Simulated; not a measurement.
# The band structure of 1T-PdTe₂, 1 layers

1T-PdTe₂, 1 layers, a = 4.030 Å in the plane. These bands were calculated with the PBE functional and spin–orbit coupling (a plane-wave cutoff of 420 eV and 12 × 12 × 1 k-points). Zero is the top of the valence band.

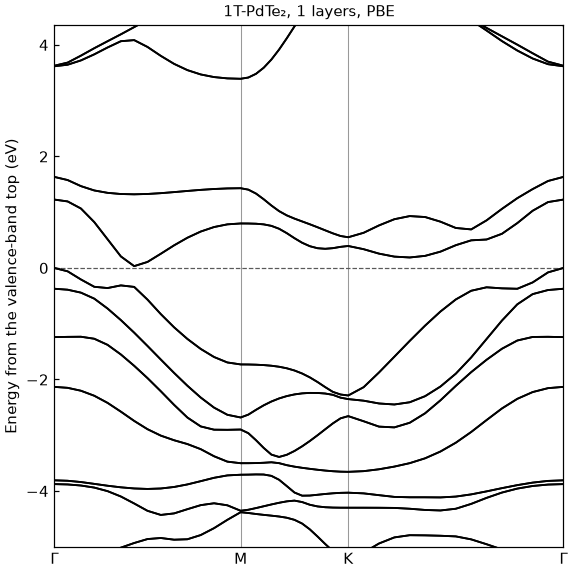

Along this path the valence-band top lies at Γ and the conduction-band bottom between Γ and M (about 43 % of the way from Γ). The gap between them is 0.03 eV and indirect; the smallest vertical gap is 0.37 eV, between Γ and M (about 43 % of the way from Γ).

Run time: 5.3 min on 2 threads of Arm Neoverse N1, shared host (SCF and bands, PBE, spin-orbit, Te2Pd, 3 atoms, k-mesh 12×12×1, cutoff 420 eV).
